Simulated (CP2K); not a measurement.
# CH7NSn (SMILES C[NH][SnH3]): PM6

What is the energy change on altering one bond length of CH7NSn at PM6? 

Program for the calculation: CP2K 2026.2.

2 further runs of the same task are left out: 2 set aside as unsound or not needed.

## (1) The system as given

CH7NSn: 10 atoms, total charge 0, spin state singlet. SMILES: `C[NH][SnH3]`. The coordinates come from a PBE0-D4/def2-TZVP relaxation.

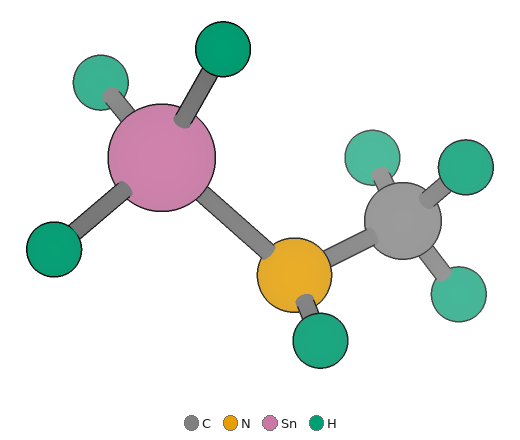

Viewed from a chosen angle; carbon grey, nitrogen amber, tin pink, hydrogen teal.

## (2) A single-point energy at PM6

run.inp reads:

```
&GLOBAL
  PROJECT_NAME run
  RUN_TYPE ENERGY
  PRINT_LEVEL MEDIUM
&END GLOBAL

&FORCE_EVAL
  METHOD QUICKSTEP
  &DFT
    &QS
      METHOD PM6
      EPS_DEFAULT 1.0E-10
      &SE
        &COULOMB
          CUTOFF [angstrom] 50
          RC_RANGE [angstrom] 0
        &END COULOMB
        &EXCHANGE
          CUTOFF [angstrom] 50
          RC_RANGE [angstrom] 0
        &END EXCHANGE
      &END SE
    &END QS
    &POISSON
      PERIODIC NONE
      POISSON_SOLVER ANALYTIC
    &END POISSON
    &SCF
      SCF_GUESS ATOMIC
      EPS_SCF 1.0E-06
      MAX_SCF 40
      &OT
        MINIMIZER DIIS
        PRECONDITIONER FULL_SINGLE_INVERSE
      &END OT
      &OUTER_SCF
        EPS_SCF 1.0E-06
        MAX_SCF 5
      &END OUTER_SCF
    &END SCF
    &PRINT
      &MOMENTS
        PERIODIC F
        REFERENCE COM
        MAX_MOMENT 1
      &END MOMENTS
      &MO_CUBES
        NLUMO 1
        NHOMO -1
        WRITE_CUBE F
      &END MO_CUBES
      &HIRSHFELD OFF
      &END HIRSHFELD
    &END PRINT
  &END DFT
  &SUBSYS
    &CELL
      ABC 11.9 11.7 12.1
      PERIODIC NONE
    &END CELL
    &COORD
      C      4.773600     6.980200     4.780300
      N      5.329000     5.689300     5.143000
      Sn     6.569300     5.592800     6.744600
      H      4.007800     6.859800     4.006800
      H      4.275200     7.423300     5.647800
      H      5.503800     7.716800     4.412000
      H      5.709300     5.218200     4.333300
      H      7.123700     3.983200     6.829400
      H      5.619400     6.026700     8.093200
      H      7.892200     6.680600     6.607500
    &END COORD
  &END SUBSYS
&END FORCE_EVAL
```

Command:

```console
OMP_NUM_THREADS=1 cp2k.psmp -i run.inp -o run.out
```

Output:

```text
CP2K| version string:                                       CP2K version 2026.2
[...]
 GLOBAL| Method name                                                        CP2K
[...]
 GLOBAL| Run type                                                         ENERGY
[...]
                             - Atoms:                                         10
[...]
                             - Spherical basis functions:                     19
[...]
 Number of electrons:                                                         20
[...]
     1 OT DIIS     0.80E-01    0.0     0.32334595       -12.8031320329 -1.28E+01
[...]
    16 OT DIIS     0.80E-01    0.0     0.00000091       -17.2490702953 -6.23E-11
  *** SCF run converged in    16 steps ***
  Core-core repulsion energy [eV]:                           1012.96147210985623
  Core Hamiltonian energy [eV]:                              -732.39210868031523
  Two-electron integral energy [eV]:                        -1499.88087281001776
  Electronic energy [eV]:                                   -1482.33254508532423
  Total energy [eV]:                                         -469.37107297546788
  Atomic reference energy [eV]:                               471.47816131568436
  Heat of formation [kcal/mol]:                                48.59061530542336
[...]
 SE_DIPOLE| Moment [Debye]         -1.55746590      -0.81878383      -0.21165841
 SE_DIPOLE| Derivative [a.u.]       0.00000000       0.00000000       0.00000000
 *** WARNING in qs_scf_post_se.F:140 :: Printing of MO cube files not ***
 *** implemented for Semi-Empirical method.                           ***
 ENERGY| Total FORCE_EVAL ( QS ) energy [hartree]            -17.249070295349124
[...]
```

Run time: 1.7 s. Hardware: 1 thread of Intel Xeon at 2.70GHz, shared host; peak memory 0.19 GiB.

## (3) The distorted shape at the same level

qs.inp reads:

```
&GLOBAL
   PROJECT_NAME qs
   RUN_TYPE ENERGY
   PRINT_LEVEL MEDIUM
&END GLOBAL

&FORCE_EVAL
   METHOD QS
   &DFT
      &QS
         METHOD PM6
         EPS_DEFAULT 1.0E-10
         &SE
            &COULOMB
               CUTOFF [angstrom] 50
               RC_RANGE [angstrom] 0
            &END COULOMB
            &EXCHANGE
               CUTOFF [angstrom] 50
               RC_RANGE [angstrom] 0
            &END EXCHANGE
         &END SE
      &END QS
      &POISSON
         PERIODIC NONE
         POISSON_SOLVER ANALYTIC
      &END POISSON
      &SCF
         SCF_GUESS ATOMIC
         EPS_SCF 1.0E-06
         MAX_SCF 40
         &OT
            MINIMIZER DIIS
            PRECONDITIONER FULL_SINGLE_INVERSE
         &END OT
         &OUTER_SCF
            EPS_SCF 1.0E-06
            MAX_SCF 5
         &END OUTER_SCF
      &END SCF
      &PRINT
         &MOMENTS
            PERIODIC F
            REFERENCE COM
            MAX_MOMENT 1
         &END MOMENTS
         &MO_CUBES
            NLUMO 1
            NHOMO -1
            WRITE_CUBE F
         &END MO_CUBES
         &HIRSHFELD OFF
         &END HIRSHFELD
      &END PRINT
   &END DFT
   &SUBSYS
      &CELL
         ABC 13.5 12 12.1
         PERIODIC NONE
      &END CELL
      &COORD
         C      4.779865     6.995624     4.780300
         N      5.335265     5.704724     5.143000
         Sn     6.575565     5.608224     6.744600
         H      4.014065     6.875224     4.006800
         H      4.281465     7.438724     5.647800
         H      5.510065     7.732224     4.412000
         H      5.715565     5.233624     4.333300
         H      7.129965     3.998624     6.829400
         H      5.625665     6.042124     8.093200
         H      9.485935     8.001376     6.442981
      &END COORD
   &END SUBSYS
&END FORCE_EVAL
```

Command:

```console
OMP_NUM_THREADS=1 cp2k.psmp -i qs.inp -o qs.out
```

Output:

```text
CP2K| version string:                                       CP2K version 2026.2
[...]
 GLOBAL| Method name                                                        CP2K
[...]
 GLOBAL| Run type                                                         ENERGY
[...]
 GENERATE| WARNING:: No connections detected for Hydrogen - Atom Nr:        10 !
 GENERATE|  Preliminary Number of Bonds generated:                             0
 GENERATE|  Achieved consistency in connectivity generation.
[...]
                             - Atoms:                                         10
[...]
                             - Spherical basis functions:                     19
[...]
 Number of electrons:                                                         20
[...]
     1 OT DIIS     0.80E-01    0.0     0.32299630       -12.8425909685 -1.28E+01
[...]
    19 OT DIIS     0.80E-01    0.0     0.00000086       -17.0153492379 -9.37E-11
  *** SCF run converged in    19 steps ***
  Core-core repulsion energy [eV]:                            978.91608196466120
  Core Hamiltonian energy [eV]:                              -724.90039786972591
  Two-electron integral energy [eV]:                        -1434.05376732082573
  Electronic energy [eV]:                                   -1441.92728153013877
  Total energy [eV]:                                         -463.01119956547751
  Atomic reference energy [eV]:                               471.47816131568436
  Heat of formation [kcal/mol]:                               195.25279190134671
[...]
 SE_DIPOLE| Moment [Debye]         -0.29723215      -0.27779995       0.13122341
 SE_DIPOLE| Derivative [a.u.]       0.00000000       0.00000000       0.00000000
 *** WARNING in qs_scf_post_se.F:140 :: Printing of MO cube files not ***
 *** implemented for Semi-Empirical method.                           ***
 ENERGY| Total FORCE_EVAL ( QS ) energy [hartree]            -17.015349237885960
[...]
```

Run time: 1.7 s. Hardware: 1 thread of Intel Xeon at 2.70GHz, shared host; peak memory 0.19 GiB.

## (4) Summary of results

Level: PM6.

| quantity | value |
| --- | --- |
| first shape: total energy | -17.24907 Eh |
| first shape: dipole moment | 1.77 D |
| first shape: heat of formation | 48.6 kcal/mol |
| distorted shape: total energy | -17.01535 Eh |
| distorted shape: dipole moment | 0.43 D |
| distorted shape: heat of formation | 195.3 kcal/mol |
| energy change with the Sn3–H10 bond stretched from 1.718 to 3.780 Å | 6.360 eV |

**Reading.** One bond (distorted shape) is far stretched, which a spin-restricted single reference describes badly. With the Sn3–H10 bond stretched from 1.718 to 3.780 Å the energy rises by 6.36 eV (147 kcal/mol). The first shape isn't relaxed at this level, so the change isn't measured from a minimum. A restricted reference can't describe the breaking bond well at this length.
